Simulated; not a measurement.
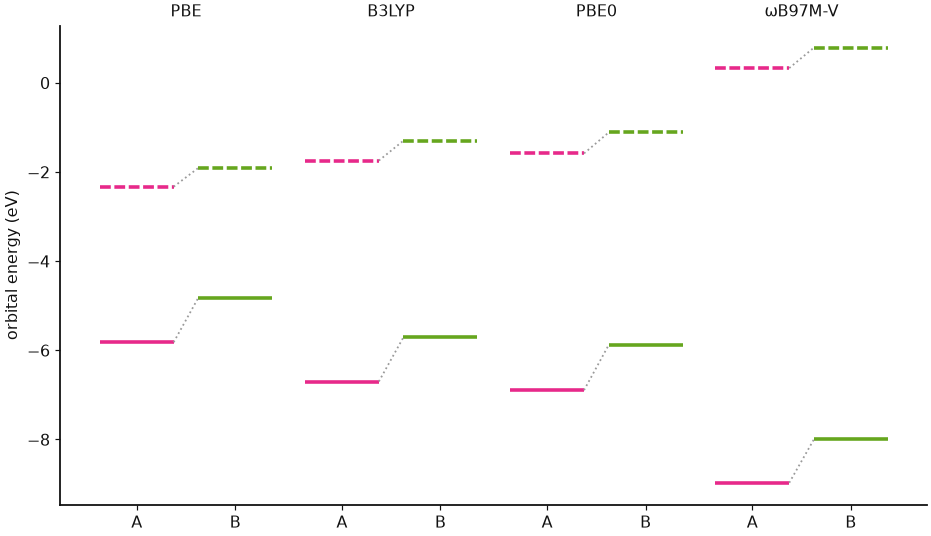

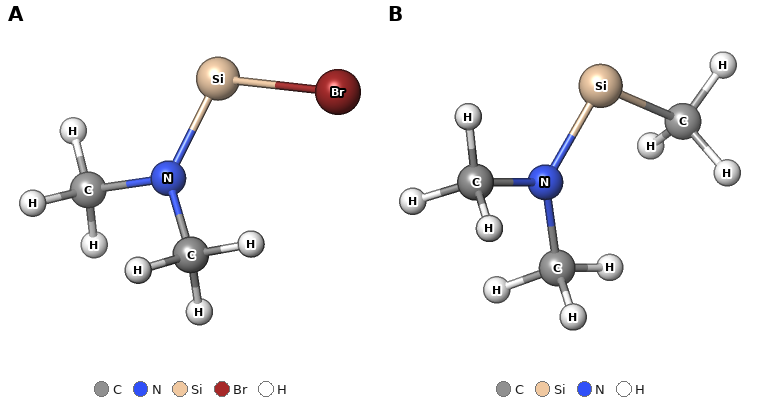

One change: A, C₂H₆BrNSi (SMILES CN(C)[Si]Br), becomes B, C₃H₉NSi (SMILES C[Si]N(C)C). Br on Si is replaced by CH₃. HOMO (solid) and LUMO (dashed) computed in def2-TZVPP at PBE0-D4/def2-TZVP geometries, both minima by their frequencies, gas phase. Empty levels above zero depend strongly on the basis.

**What does the change do to HOMO and LUMO?**

PBE: the HOMO rises by 1.00 eV, the LUMO rises by 0.42 eV, and the separation goes from 3.49 to 2.91 eV. B3LYP: the HOMO rises by 0.99 eV, the LUMO rises by 0.45 eV, and the separation goes from 4.95 to 4.41 eV. PBE0: the HOMO rises by 1.01 eV, the LUMO rises by 0.47 eV, and the separation goes from 5.31 to 4.77 eV. ωB97M-V: the HOMO rises by 0.97 eV, the LUMO rises by 0.46 eV, and the separation goes from 9.30 to 8.79 eV.

**Do the functionals agree on the effect?**

They agree on the direction for both levels; the HOMO shift lies between 0.97 and 1.01 eV and the LUMO shift between 0.42 and 0.47 eV, while the separations themselves differ by up to 5.9 eV between functionals.

Caveats: one conformer of each flexible molecule.
